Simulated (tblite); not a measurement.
## C$_{8}$H$_{5}$N$_{4}$ (charge −1): geometry relaxation (part 1 of 2)

The run: geometry relaxation of C$_{8}$H$_{5}$N$_{4}$, charge −1, SMILES Cc1c(C#N)ccc2[n-]nnc12. Method and program: GFN2-xTB geometry optimisation, gas phase (tblite 0.8.0).

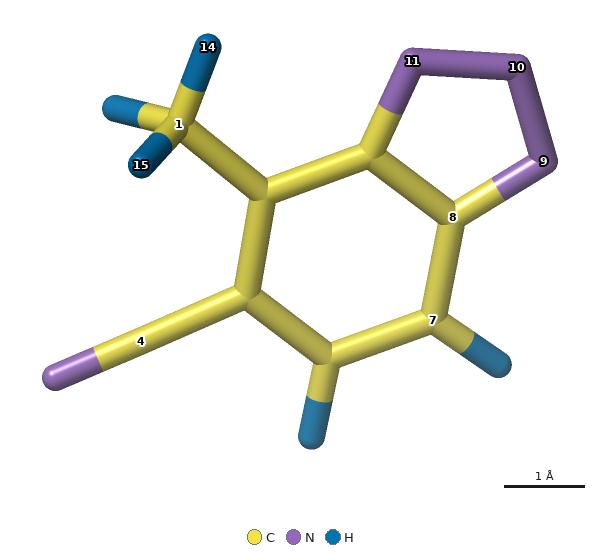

Figure 1. The structure as given in the input (stick view, seen at a tilt; atoms are numbered from 1 in the order of the input). Bond lengths as drawn: C–C 1.40 to 1.49 Å, C–H 1.08 to 1.11 Å, C–N 1.16 to 1.35 Å and N–N 1.35 Å.

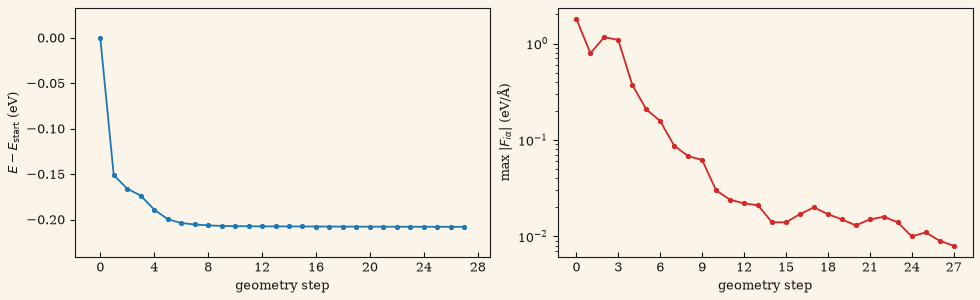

Figure 2. Progress of the relaxation, step by step (steps are counted from 0).

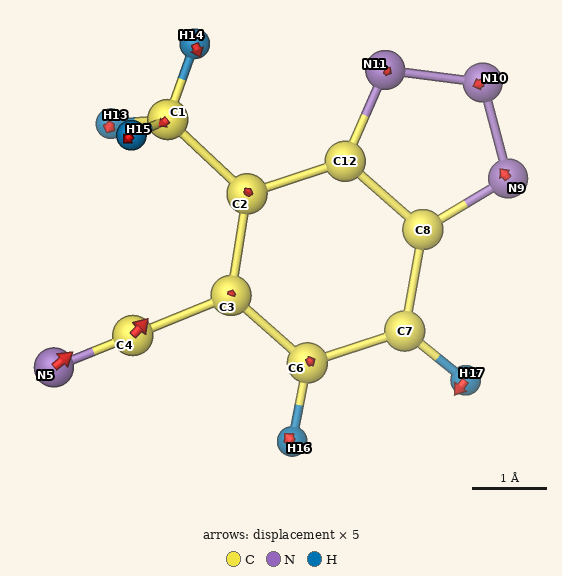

Figure 3. The starting structure with the displacements as red arrows, magnified 5 times (ball-and-stick view, seen at a tilt). The two geometries are laid on each other by the best rigid fit. Over 27 geometry steps the energy falls by 0.208 eV. Largest force component: 1.8 eV/Å at the start, 0.008 eV/Å at the end. The atom that moves furthest after the best rigid fit is N5 (0.069 Å). By element the largest moves are N 0.069 Å, C 0.066 Å, H 0.053 Å. Among the contacts that change: C3–C4 1.449 → 1.401 Å, N10–N11 1.353 → 1.305 Å, N9–N10 1.355 → 1.319 Å, C6–C7 1.398 → 1.368 Å. Among the angles that change: C2–C1–H14 113.5° → 109.2°, C3–C6–H16 120.7° → 117.8°, C7–C8–N9 130.5° → 133.0°. (Atoms are counted from 1 in the order of the input.)

The input that produced these results follows, with the program's output.

**Input file**
```
{"job": {"kind": "relax", "xc": "GFN2-xTB", "basis": "xTB"}, "charge": -1, "multiplicity": 1}
C     -1.557800    -1.501000     0.443700
C     -0.529600    -0.463200     0.132100
C     -0.809500     0.894100    -0.051800
C     -2.174300     1.375400     0.021200
N     -3.264300     1.763600     0.102200
C      0.184500     1.838800    -0.341300
C      1.527900     1.464900    -0.441100
C      1.843500     0.115500    -0.240400
N      3.034300    -0.524400    -0.281100
N      2.751700    -1.823700    -0.022500
N      1.431800    -2.047500     0.170500
C      0.829500    -0.843600     0.041600
H     -2.090400    -1.246600     1.385900
H     -1.142100    -2.502100     0.561800
H     -2.301200    -1.536900    -0.366900
H     -0.068900     2.888300    -0.474000
H      2.327700     2.160300    -0.650100
```

The first line tells a small driver script what to run in tblite; the rest is the geometry in Å.

Launch command:
```bash
OMP_NUM_THREADS=1 python <driver script> task.json out
```

**Output**
```
step      E/eV     max force
  0    -858.27246    1.976
  1    -858.42358    0.906
  2    -858.43852    1.236
  3    -858.44619    1.185
  4    -858.46156    0.419
  5    -858.47209    0.225
  6    -858.47632    0.169
  7    -858.47793    0.087
  8    -858.47891    0.089
  9    -858.47950    0.073
 10    -858.47975    0.030
 11    -858.47987    0.024
 12    -858.47996    0.023
 13    -858.48003    0.021
 14    -858.48008    0.017
 15    -858.48011    0.016
 16    -858.48015    0.021
 17    -858.48019    0.025
 18    -858.48025    0.021
 19    -858.48029    0.016
 20    -858.48033    0.014
 21    -858.48037    0.018
 22    -858.48041    0.017
 23    -858.48044    0.014
 24    -858.48047    0.011
 25    -858.48049    0.011
 26    -858.48050    0.010
 27    -858.48051    0.008
```

**Trajectory as extended XYZ (Å, eV, eV/Å), 28 frames, from step=0 to step=27**
```
17
Properties=species:S:1:pos:R:3:forces:R:3 step=0 energy=-858.27246
C    -1.5578   -1.5010    0.4437   -0.8240   0.1290   0.2560
C    -0.5296   -0.4632    0.1321    0.9450  -0.3200   0.0930
C    -0.8095    0.8941   -0.0518   -1.7140   0.0100   0.0680
C    -2.1743    1.3754    0.0212    0.4850  -0.3150   0.1100
N    -3.2643    1.7636    0.1022    0.9950  -0.3270  -0.1150
C     0.1845    1.8388   -0.3413    1.7540   0.1820  -0.1760
C     1.5279    1.4649   -0.4411   -1.0350  -0.0120   0.1860
C     1.8435    0.1155   -0.2404    0.6400   0.4710  -0.2530
N     3.0343   -0.5244   -0.2811   -1.0560  -1.6040   0.4660
N     2.7517   -1.8237   -0.0225   -1.3170   1.1070  -0.0820
N     1.4318   -2.0475    0.1705    1.8020   0.6000  -0.2800
C     0.8295   -0.8436    0.0416   -0.8650  -0.0880   0.0840
H    -2.0904   -1.2466    1.3859    0.1760  -0.0810  -0.5030
H    -1.1421   -2.5021    0.5618    0.2640   0.2640  -0.0820
H    -2.3012   -1.5369   -0.3669    0.0420   0.0130   0.2420
H    -0.0689    2.8883   -0.4740   -0.1380  -0.1900   0.0120
H     2.3277    2.1603   -0.6501   -0.1550   0.1610  -0.0270
17
Properties=species:S:1:pos:R:3:forces:R:3 step=1 energy=-858.42358
C    -1.5695   -1.4991    0.4474   -0.0550   0.0100   0.0000
C    -0.5161   -0.4677    0.1335   -0.4320   0.0990   0.1590
C    -0.8340    0.8943   -0.0509    0.3170   0.0280  -0.1410
C    -2.1673    1.3709    0.0228    0.7940  -0.4330   0.0520
N    -3.2500    1.7589    0.1006   -0.0130   0.0380  -0.0350
C     0.2095    1.8414   -0.3438   -0.7580  -0.1400   0.1720
C     1.5132    1.4647   -0.4384    0.7240   0.0330  -0.0450
C     1.8526    0.1222   -0.2440   -0.3100  -0.1060  -0.0170
N     3.0193   -0.5473   -0.2744   -0.1870   0.0670   0.0510
N     2.7329   -1.8079   -0.0236   -0.2430  -0.1370   0.0240
N     1.4575   -2.0389    0.1665    0.0760   0.1220  -0.0050
C     0.8172   -0.8449    0.0428    0.4290   0.2060  -0.1090
H    -2.0878   -1.2477    1.3788   -0.0250   0.0300  -0.1530
H    -1.1384   -2.4984    0.5607    0.1410   0.2960  -0.0650
H    -2.3006   -1.5367   -0.3634   -0.0910   0.0330   0.0920
H    -0.0709    2.8856   -0.4738   -0.0090  -0.1670  -0.0050
H     2.3255    2.1626   -0.6505   -0.3560   0.0200   0.0260
17
Properties=species:S:1:pos:R:3:forces:R:3 step=2 energy=-858.43852
C    -1.5714   -1.4988    0.4478    0.0030   0.0450  -0.0480
C    -0.5203   -0.4669    0.1357    0.0010  -0.0440   0.0970
C    -0.8324    0.8946   -0.0526    0.3900  -0.1540  -0.0840
C    -2.1564    1.3649    0.0236   -0.7530   0.1530   0.1340
N    -3.2488    1.7589    0.0999    1.1650  -0.3990  -0.1090
C     0.2023    1.8399   -0.3419    0.0780  -0.1810   0.0620
C     1.5210    1.4651   -0.4387   -0.1530   0.0310   0.0510
C     1.8495    0.1215   -0.2446   -0.1280   0.0340  -0.0430
N     3.0153   -0.5488   -0.2731   -0.0050   0.1410  -0.0010
N     2.7278   -1.8080   -0.0235    0.1010  -0.1510  -0.0020
N     1.4611   -2.0364    0.1661   -0.2770  -0.0080   0.0510
C     0.8215   -0.8424    0.0416   -0.1730   0.1850  -0.0270
H    -2.0879   -1.2474    1.3761   -0.0790   0.0420  -0.0570
H    -1.1362   -2.4941    0.5597    0.1480   0.2310  -0.0550
H    -2.3017   -1.5362   -0.3619   -0.1170   0.0260   0.0540
H    -0.0712    2.8832   -0.4739   -0.0510  -0.1100  -0.0050
H     2.3206    2.1631   -0.6502   -0.1500   0.1610  -0.0180
17
Properties=species:S:1:pos:R:3:forces:R:3 step=3 energy=-858.44619
C    -1.5726   -1.4981    0.4474   -0.0070   0.0920  -0.0590
C    -0.5236   -0.4668    0.1384    0.2630  -0.0770   0.0230
C    -0.8260    0.8931   -0.0549   -0.0480  -0.1930   0.0170
C    -2.1574    1.3623    0.0258    1.0870  -0.4720  -0.0200
N    -3.2340    1.7542    0.0982   -0.5760   0.2180   0.0210
C     0.1974    1.8365   -0.3396    0.5890  -0.0680  -0.0370
C     1.5253    1.4658   -0.4384   -0.6240  -0.0090   0.1020
C     1.8455    0.1213   -0.2455    0.0790   0.1390  -0.0590
N     3.0126   -0.5478   -0.2722    0.0550   0.0230  -0.0090
N     2.7256   -1.8103   -0.0233    0.1520   0.0140  -0.0220
N     1.4600   -2.0349    0.1664   -0.3530  -0.0100   0.0510
C     0.8228   -0.8382    0.0403   -0.4600  -0.0080   0.0500
H    -2.0890   -1.2467    1.3735   -0.1080   0.0430   0.0100
H    -1.1328   -2.4883    0.5583    0.1590   0.1380  -0.0440
H    -2.3039   -1.5356   -0.3601   -0.1240   0.0180   0.0190
H    -0.0720    2.8801   -0.4740   -0.0790  -0.0970   0.0020
H     2.3153    2.1653   -0.6502   -0.0060   0.2490  -0.0440
17
Properties=species:S:1:pos:R:3:forces:R:3 step=4 energy=-858.46156
C    -1.5730   -1.4968    0.4465   -0.0240   0.0970  -0.0290
C    -0.5223   -0.4676    0.1399    0.0710  -0.0550   0.0100
C    -0.8229    0.8902   -0.0558   -0.0060  -0.1480   0.0300
C    -2.1499    1.3574    0.0268    0.3730  -0.1910   0.0080
N    -3.2306    1.7533    0.0974   -0.0010   0.0020  -0.0110
C     0.2015    1.8341   -0.3390    0.1900   0.0820  -0.0240
C     1.5203    1.4661   -0.4371   -0.1240   0.0310   0.0260
C     1.8445    0.1226   -0.2465    0.0850   0.0140  -0.0220
N     3.0122   -0.5466   -0.2720   -0.0330  -0.0440   0.0010
N     2.7267   -1.8115   -0.0235   -0.1300   0.1120   0.0030
N     1.4552   -2.0345    0.1672   -0.1210   0.0610   0.0060
C     0.8183   -0.8363    0.0402   -0.0770  -0.1450   0.0330
H    -2.0906   -1.2459    1.3725   -0.0930   0.0390   0.0070
H    -1.1296   -2.4842    0.5573    0.1490   0.0930  -0.0380
H    -2.3063   -1.5351   -0.3592   -0.1050   0.0220   0.0080
H    -0.0732    2.8777   -0.4740   -0.0610  -0.1290   0.0080
H     2.3129    2.1690   -0.6506   -0.0930   0.1590  -0.0150
17
Properties=species:S:1:pos:R:3:forces:R:3 step=5 energy=-858.47209
C    -1.5748   -1.4934    0.4452   -0.0330   0.0360   0.0060
C    -0.5220   -0.4692    0.1427    0.0090  -0.0570  -0.0340
C    -0.8179    0.8843   -0.0571    0.1120  -0.0290   0.0380
C    -2.1379    1.3487    0.0290   -0.1080   0.0170   0.0050
N    -3.2193    1.7499    0.0956    0.2080  -0.0850  -0.0120
C     0.2052    1.8327   -0.3378   -0.0940   0.0420  -0.0020
C     1.5174    1.4673   -0.4356    0.1830   0.0130  -0.0250
C     1.8435    0.1236   -0.2482    0.0260  -0.0140   0.0180
N     3.0092   -0.5469   -0.2712   -0.0130  -0.0200  -0.0240
N     2.7225   -1.8106   -0.0234   -0.1370   0.0590   0.0240
N     1.4497   -2.0317    0.1679   -0.0460  -0.0310   0.0050
C     0.8149   -0.8360    0.0401    0.1030  -0.1090   0.0140
H    -2.0943   -1.2441    1.3704   -0.0800   0.0350   0.0280
H    -1.1224   -2.4761    0.5550    0.1020   0.0430  -0.0270
H    -2.3113   -1.5339   -0.3574   -0.0730   0.0250  -0.0130
H    -0.0758    2.8715   -0.4739   -0.0740  -0.0390   0.0020
H     2.3060    2.1760   -0.6512   -0.0830   0.1140  -0.0030
17
Properties=species:S:1:pos:R:3:forces:R:3 step=6 energy=-858.47632
C    -1.5767   -1.4908    0.4446   -0.0330  -0.0050   0.0200
C    -0.5214   -0.4713    0.1441   -0.0070  -0.0370  -0.0590
C    -0.8121    0.8803   -0.0575    0.0690   0.0140   0.0550
C    -2.1297    1.3423    0.0304   -0.1570   0.0610  -0.0120
N    -3.2095    1.7466    0.0943    0.1150  -0.0610   0.0020
C     0.2059    1.8312   -0.3368   -0.0540   0.0220  -0.0130
C     1.5185    1.4682   -0.4350    0.1460   0.0290  -0.0340
C     1.8425    0.1244   -0.2490    0.0270  -0.0280   0.0340
N     3.0071   -0.5471   -0.2711   -0.0120  -0.0390  -0.0250
N     2.7182   -1.8098   -0.0230   -0.0740   0.0000   0.0280
N     1.4451   -2.0309    0.1686    0.0240  -0.0570  -0.0010
C     0.8138   -0.8364    0.0401    0.1150  -0.0730   0.0090
H    -2.0979   -1.2424    1.3692   -0.0590   0.0270   0.0330
H    -1.1158   -2.4696    0.5529    0.0500   0.0090  -0.0150
H    -2.3159   -1.5327   -0.3562   -0.0390   0.0230  -0.0170
H    -0.0789    2.8670   -0.4738   -0.0810   0.0160   0.0000
H     2.3000    2.1828   -0.6517   -0.0310   0.0990  -0.0030
17
Properties=species:S:1:pos:R:3:forces:R:3 step=7 energy=-858.47793
C    -1.5781   -1.4899    0.4446   -0.0260  -0.0150   0.0160
C    -0.5210   -0.4728    0.1437    0.0050  -0.0190  -0.0500
C    -0.8090    0.8788   -0.0567    0.0230   0.0230   0.0480
C    -2.1269    1.3400    0.0307   -0.0580   0.0340  -0.0180
N    -3.2054    1.7449    0.0939   -0.0030  -0.0200   0.0090
C     0.2064    1.8309   -0.3367   -0.0050   0.0110  -0.0150
C     1.5202    1.4690   -0.4351    0.0690   0.0180  -0.0240
C     1.8427    0.1245   -0.2489    0.0140  -0.0030   0.0260
N     3.0060   -0.5479   -0.2714    0.0070  -0.0440  -0.0170
N     2.7156   -1.8097   -0.0224    0.0180  -0.0580   0.0190
N     1.4434   -2.0315    0.1689    0.0330  -0.0580   0.0020
C     0.8146   -0.8376    0.0403    0.0320  -0.0160   0.0070
H    -2.1005   -1.2411    1.3693   -0.0360   0.0180   0.0180
H    -1.1123   -2.4667    0.5518    0.0150   0.0000  -0.0080
H    -2.3185   -1.5318   -0.3560   -0.0150   0.0180  -0.0060
H    -0.0817    2.8655   -0.4738   -0.0720   0.0230  -0.0010
H     2.2972    2.1876   -0.6520    0.0010   0.0870  -0.0060
17
Properties=species:S:1:pos:R:3:forces:R:3 step=8 energy=-858.47891
C    -1.5793   -1.4896    0.4449   -0.0100  -0.0080   0.0050
C    -0.5204   -0.4740    0.1423   -0.0080   0.0020  -0.0220
C    -0.8071    0.8784   -0.0552   -0.0090   0.0230   0.0260
C    -2.1261    1.3393    0.0304    0.0290   0.0030  -0.0140
N    -3.2040    1.7438    0.0939   -0.0680   0.0040   0.0100
C     0.2069    1.8311   -0.3371    0.0350  -0.0040  -0.0080
C     1.5222    1.4698   -0.4357   -0.0130   0.0200  -0.0100
C     1.8433    0.1245   -0.2482    0.0160  -0.0070   0.0130
N     3.0058   -0.5493   -0.2720    0.0160  -0.0460  -0.0020
N     2.7148   -1.8108   -0.0217    0.0580  -0.0670   0.0040
N     1.4430   -2.0331    0.1691    0.0290  -0.0270   0.0030
C     0.8154   -0.8388    0.0406   -0.0070   0.0080   0.0020
H    -2.1026   -1.2401    1.3698   -0.0130   0.0090  -0.0020
H    -1.1101   -2.4653    0.5511   -0.0130   0.0000  -0.0020
H    -2.3202   -1.5309   -0.3560   -0.0010   0.0120   0.0060
H    -0.0847    2.8652   -0.4738   -0.0540   0.0130  -0.0010
H     2.2959    2.1919   -0.6523    0.0150   0.0650  -0.0080
17
Properties=species:S:1:pos:R:3:forces:R:3 step=9 energy=-858.47950
C    -1.5801   -1.4897    0.4452    0.0010   0.0040  -0.0050
C    -0.5203   -0.4746    0.1409    0.0000   0.0170   0.0050
C    -0.8062    0.8788   -0.0536   -0.0220   0.0080   0.0030
C    -2.1261    1.3395    0.0299    0.0510  -0.0060  -0.0030
N    -3.2043    1.7432    0.0942   -0.0620   0.0030   0.0060
C     0.2076    1.8314   -0.3375    0.0270   0.0000   0.0000
C     1.5235    1.4707   -0.4364   -0.0280   0.0010   0.0010
C     1.8442    0.1242   -0.2475    0.0140   0.0040  -0.0040
N     3.0061   -0.5511   -0.2725    0.0260  -0.0330   0.0090
N     2.7153   -1.8125   -0.0212    0.0530  -0.0490  -0.0070
N     1.4436   -2.0347    0.1692    0.0150  -0.0040   0.0040
C     0.8162   -0.8398    0.0409   -0.0320   0.0190  -0.0010
H    -2.1041   -1.2394    1.3702    0.0040   0.0020  -0.0170
H    -1.1092   -2.4648    0.5507   -0.0280   0.0030   0.0030
H    -2.3211   -1.5302   -0.3560    0.0050   0.0050   0.0130
H    -0.0875    2.8655   -0.4739   -0.0300  -0.0080   0.0000
H     2.2956    2.1957   -0.6527    0.0070   0.0350  -0.0050
17
Properties=species:S:1:pos:R:3:forces:R:3 step=10 energy=-858.47975
C    -1.5805   -1.4897    0.4453    0.0080   0.0130  -0.0080
C    -0.5203   -0.4746    0.1403    0.0000   0.0140   0.0190
C    -0.8062    0.8792   -0.0528   -0.0120   0.0060  -0.0110
C    -2.1263    1.3400    0.0296    0.0260  -0.0010   0.0050
N    -3.2052    1.7427    0.0944   -0.0260  -0.0080   0.0010
C     0.2080    1.8317   -0.3377    0.0130  -0.0090   0.0070
C     1.5241    1.4710   -0.4367   -0.0220   0.0010   0.0040
C     1.8449    0.1240   -0.2472    0.0190  -0.0080  -0.0090
N     3.0067   -0.5526   -0.2726    0.0210  -0.0160   0.0110
N     2.7163   -1.8141   -0.0211    0.0170  -0.0170  -0.0100
N     1.4443   -2.0355    0.1693    0.0020   0.0090   0.0030
C     0.8164   -0.8400    0.0410   -0.0060   0.0110  -0.0040
H    -2.1047   -1.2390    1.3702    0.0080   0.0020  -0.0190
H    -1.1095   -2.4648    0.5506   -0.0300   0.0030   0.0040
H    -2.3213   -1.5298   -0.3559    0.0020   0.0030   0.0100
H    -0.0893    2.8655   -0.4739   -0.0160  -0.0150  -0.0010
H     2.2957    2.1978   -0.6529   -0.0060   0.0110  -0.0020
17
Properties=species:S:1:pos:R:3:forces:R:3 step=11 energy=-858.47987
C    -1.5804   -1.4894    0.4452    0.0070   0.0130  -0.0070
C    -0.5204   -0.4743    0.1404    0.0110   0.0110   0.0170
C    -0.8064    0.8796   -0.0527   -0.0030  -0.0040  -0.0110
C    -2.1264    1.3404    0.0296   -0.0020   0.0060   0.0070
N    -3.2058    1.7423    0.0945    0.0010  -0.0160  -0.0010
C     0.2083    1.8317   -0.3377   -0.0030  -0.0020   0.0070
C     1.5241    1.4712   -0.4369    0.0040  -0.0100   0.0040
C     1.8456    0.1238   -0.2472    0.0160   0.0010  -0.0100
N     3.0074   -0.5534   -0.2724    0.0160  -0.0030   0.0070
N     2.7169   -1.8150   -0.0212   -0.0060   0.0000  -0.0070
N     1.4447   -2.0357    0.1694   -0.0040   0.0080   0.0010
C     0.8165   -0.8400    0.0410    0.0070   0.0050  -0.0030
H    -2.1047   -1.2389    1.3698    0.0050   0.0040  -0.0120
H    -1.1103   -2.4648    0.5506   -0.0240   0.0010   0.0030
H    -2.3213   -1.5296   -0.3556   -0.0020   0.0040   0.0040
H    -0.0903    2.8653   -0.4739   -0.0070  -0.0170  -0.0010
H     2.2956    2.1988   -0.6529   -0.0150  -0.0010   0.0010
17
Properties=species:S:1:pos:R:3:forces:R:3 step=12 energy=-858.47996
C    -1.5803   -1.4890    0.4450    0.0050   0.0100  -0.0030
C    -0.5202   -0.4739    0.1408    0.0130   0.0000   0.0100
C    -0.8066    0.8797   -0.0528    0.0060  -0.0020  -0.0080
C    -2.1263    1.3408    0.0297   -0.0190   0.0060   0.0070
N    -3.2062    1.7417    0.0946    0.0130  -0.0190  -0.0010
C     0.2084    1.8316   -0.3375   -0.0090  -0.0070   0.0050
C     1.5242    1.4711   -0.4368    0.0130  -0.0050   0.0020
C     1.8463    0.1236   -0.2474    0.0140  -0.0030  -0.0050
N     3.0081   -0.5541   -0.2721    0.0060   0.0050   0.0010
N     2.7173   -1.8157   -0.0214   -0.0200   0.0120  -0.0020
N     1.4449   -2.0357    0.1695   -0.0070   0.0060  -0.0020
C     0.8167   -0.8397    0.0409    0.0220   0.0020  -0.0010
H    -2.1047   -1.2386    1.3693    0.0010   0.0080  -0.0030
H    -1.1112   -2.4647    0.5507   -0.0170  -0.0020   0.0020
H    -2.3214   -1.5293   -0.3554   -0.0030   0.0070  -0.0040
H    -0.0912    2.8648   -0.4739   -0.0020  -0.0110  -0.0020
H     2.2952    2.1996   -0.6530   -0.0170  -0.0070   0.0020
```
